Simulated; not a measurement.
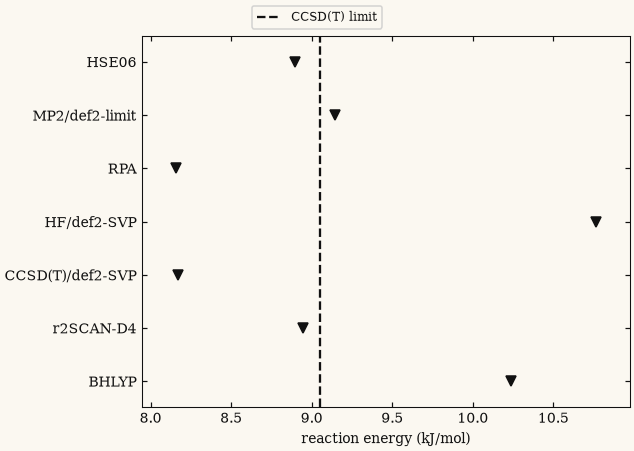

Electronic reaction energy of Si₂H₅SOCl (O[Si]([SiH3])(S)Cl) + CH₆Cl₂Si₂ (C[Si]([SiH3])(Cl)Cl) → Si₃H₇OCl (O[Si]([SiH3])([SiH3])Cl) + CH₄Cl₂SSi (C[Si](S)(Cl)Cl) (SMILES in brackets) at several levels (functionals in def2-TZVPP unless a basis is named), isolated molecules at PBE0-D4 triple-zeta geometries, minima by their frequencies, no zero-point or thermal terms. The line is frozen-core CCSD(T) at the basis limit (MP2 extrapolated from triple and quadruple zeta, plus CCSD(T) less MP2 in a smaller set). RPA holds a correlation term that converges slowly with the basis, so part of the distance to the limit is basis error. No dispersion term is added to HSE06 and BHLYP. The distance of HF/def2-SVP and CCSD(T)/def2-SVP to the limit includes basis error.

Question: What do zero-point energy and temperature add?

Answer: Zero-point change −0.4 kJ/mol; at 298.15 K and 1 bar the CCSD(T) limit plus thermal terms gives an enthalpy of reaction of 8.8 and a free energy of 8.3 kJ/mol (harmonic PBE0-D4 modes, ideal gas).

Question: Give the values.

Answer:
| level | kJ/mol | less CCSD(T) limit |
| --- | --- | --- |
| HSE06 | 8.9 | −0.2 |
| MP2/def2-limit | 9.1 | 0.1 |
| RPA | 8.2 | −0.9 |
| HF/def2-SVP | 10.8 | 1.7 |
| CCSD(T)/def2-SVP | 8.2 | −0.9 |
| r2SCAN-D4 | 8.9 | −0.1 |
| BHLYP | 10.2 | 1.2 |
| CCSD(T) limit | 9.1 | 0.0 |
